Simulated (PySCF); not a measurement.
C$_{5}$H$_{12}$O$_{3}$ (SMILES COCC(OC)OC)

```yaml
atoms:
  - { symbol: C, position_ang: [2.6315, -0.7377, 0.0406] }
  - { symbol: O, position_ang: [1.4594, -1.1817, 0.6839] }
  - { symbol: C, position_ang: [0.5238, -0.1748, 0.9536] }
  - { symbol: C, position_ang: [-0.0959, 0.4737, -0.3052] }
  - { symbol: O, position_ang: [-1.2551, 1.1280, 0.1350] }
  - { symbol: C, position_ang: [-1.8220, 1.9887, -0.8326] }
  - { symbol: O, position_ang: [-0.3439, -0.4242, -1.3476] }
  - { symbol: C, position_ang: [-1.1678, -1.5291, -1.0126] }
  - { symbol: H, position_ang: [3.0973, 0.0855, 0.5957] }
  - { symbol: H, position_ang: [2.4309, -0.4135, -0.9850] }
  - { symbol: H, position_ang: [3.3069, -1.5911, 0.0226] }
  - { symbol: H, position_ang: [0.9651, 0.6284, 1.5614] }
  - { symbol: H, position_ang: [-0.2763, -0.6476, 1.5264] }
  - { symbol: H, position_ang: [0.6033, 1.2026, -0.7511] }
  - { symbol: H, position_ang: [-2.0039, 1.4591, -1.7720] }
  - { symbol: H, position_ang: [-2.7640, 2.3382, -0.4160] }
  - { symbol: H, position_ang: [-1.1609, 2.8416, -1.0250] }
  - { symbol: H, position_ang: [-0.6216, -2.2518, -0.4020] }
  - { symbol: H, position_ang: [-2.0642, -1.1982, -0.4813] }
  - { symbol: H, position_ang: [-1.4478, -1.9855, -1.9601] }
```

Geometry: GFN2-xTB.

The calculation used PySCF 2.14.0, PBE0/pcSseg-1, SCF density, gas phase, non-relativistic.

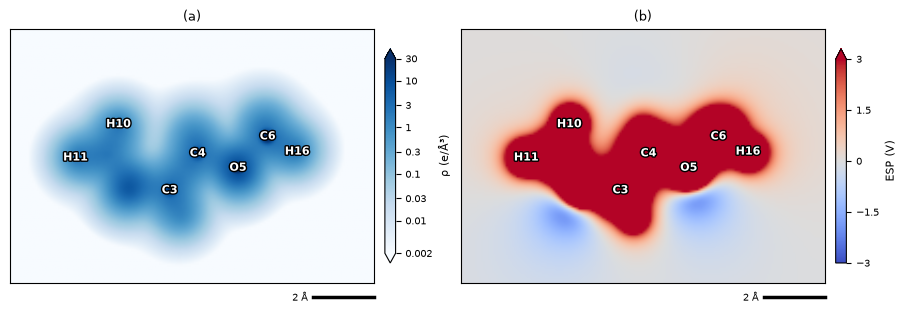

Figure 1. (a) electron density; (b) electrostatic potential on the plane of atoms O5, C6 and H16.

Read the bonding off the picture.

The section cuts through C, O and H sites. C–O (1.40 Å): ρ is about 2.1 e/Å³ halfway, with its minimum of 1.9 e/Å³ about 0.5 Å from C. C–C (1.55 Å): ρ is about 1.7 e/Å³ halfway. C–H (1.09 Å): ρ at the midpoint is about 2 e/Å³. In this plane, outside the dense part of the molecule, the potential is most negative (−1.9 V) near O2, which lies off the plane.

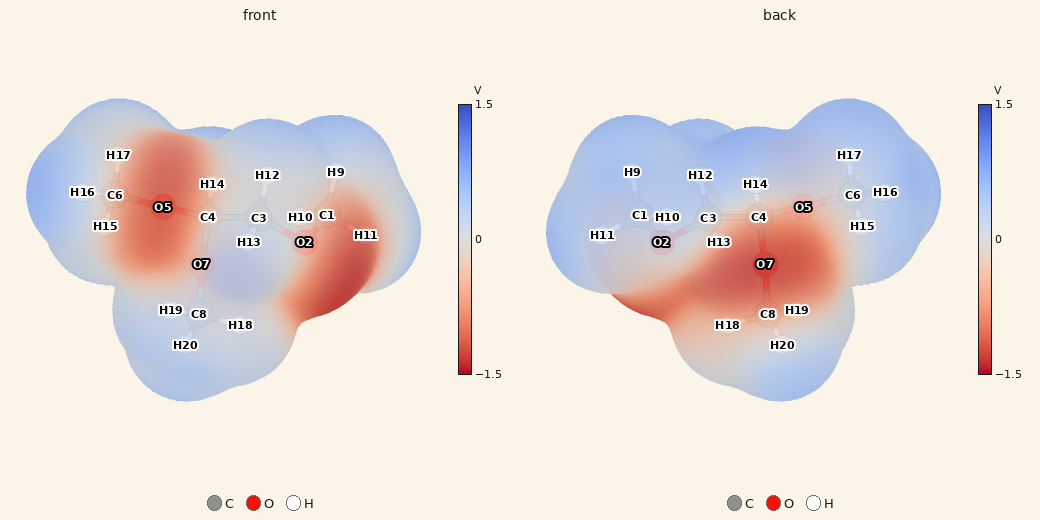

Figure 2. The molecular electrostatic potential painted on the density surface at 0.001 e/bohr³, seen from the front and from behind; the colour scale runs from red (negative) to blue (positive).

Where is the surface potential most negative and most positive?

The most negative region (about −1.3 V) lies over O2 and O7, the most positive (about +0.6 V) over H14 and H16.

What dipole moment does the calculation give?

Its dipole moment is 1.21 D.

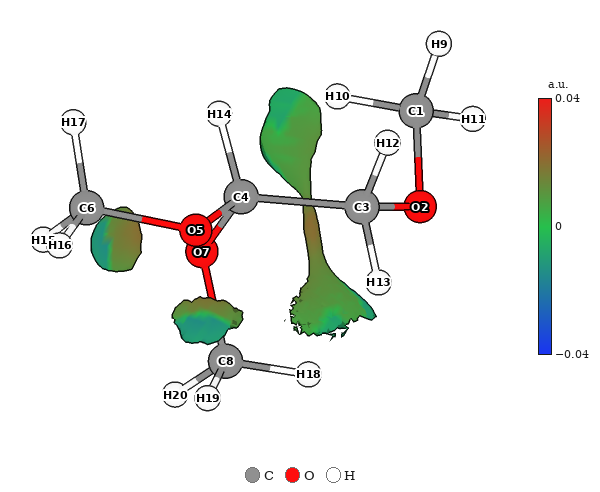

Figure 3. Non-covalent interaction (NCI) plot: the surface where the reduced density gradient is 0.6, for densities under 0.05 a.u., coloured by sign(λ₂)ρ; seen at a tilt.

What holds or crowds the atoms apart from the covalent bonds?

- Between H19 and C8 on one side and O5 and C4 on the other: a weak contact, attractive (blue-green) on one side and crowded (olive to red) on the other
- Between H15 and C6 on one side and O7 and C4 on the other: a weak contact, attractive (blue-green) on one side and crowded (olive to red) on the other
- Between O7 and C4 on one side and O2 and C3 on the other: a weak contact, attractive (blue-green) on one side and crowded (olive to red) on the other

The PBE0/pcSseg-1 NMR shielding run behind this (20 atoms in its input) took 39 s on one thread of Arm Neoverse V1, with a peak memory of 0.82 GiB. The host was shared with other jobs.
